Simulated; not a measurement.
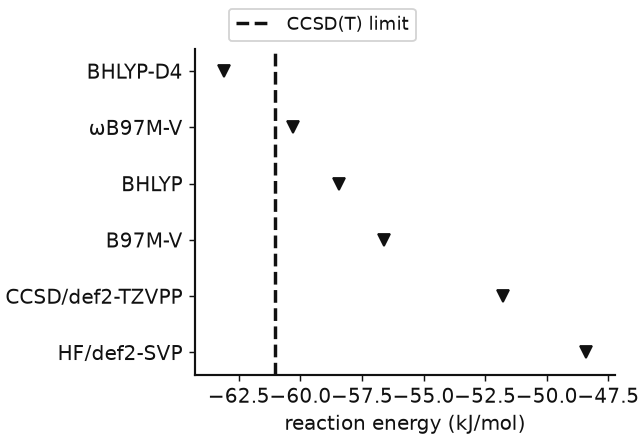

Electronic reaction energy of CH₃F₂GaO (C[O][Ga]([F])[F]) + CH₄Se (C[SeH]) → CH₃F₂GaSe (C[Se][Ga]([F])[F]) + CH₄O (CO) (SMILES in brackets) at several levels (functionals in def2-TZVPP unless a basis is named), isolated molecules at PBE0-D4 triple-zeta geometries, minima by their frequencies, no zero-point or thermal terms. The line is frozen-core CCSD(T) at the basis limit (MP2 extrapolated from triple and quadruple zeta, plus CCSD(T) less MP2 in a smaller set). No dispersion term is added to BHLYP. The distance of CCSD/def2-TZVPP and HF/def2-SVP to the limit includes basis error. The limit lies 8.6 kJ/mol from CCSD(T)/def2-TZVPP, so the line itself is uncertain by a part of that.

**What do zero-point energy and temperature add?**

Zero-point change 8.2 kJ/mol; at 298.15 K and 1 bar the CCSD(T) limit plus thermal terms gives an enthalpy of reaction of −51.6 and a free energy of −54.4 kJ/mol (harmonic PBE0-D4 modes, ideal gas).

**Give the values.**

```tsv
level	kJ/mol	less CCSD(T) limit
BHLYP-D4	−63.1	−2.0
ωB97M-V	−60.3	0.7
BHLYP	−58.4	2.6
B97M-V	−56.6	4.4
CCSD/def2-TZVPP	−51.8	9.3
HF/def2-SVP	−48.4	12.6
CCSD(T) limit	−61.1	0.0
```

Note: no scalar relativity up to krypton; outer-core shells are correlated without core-valence functions, which makes the correlated values less sure; one conformer of each flexible molecule.
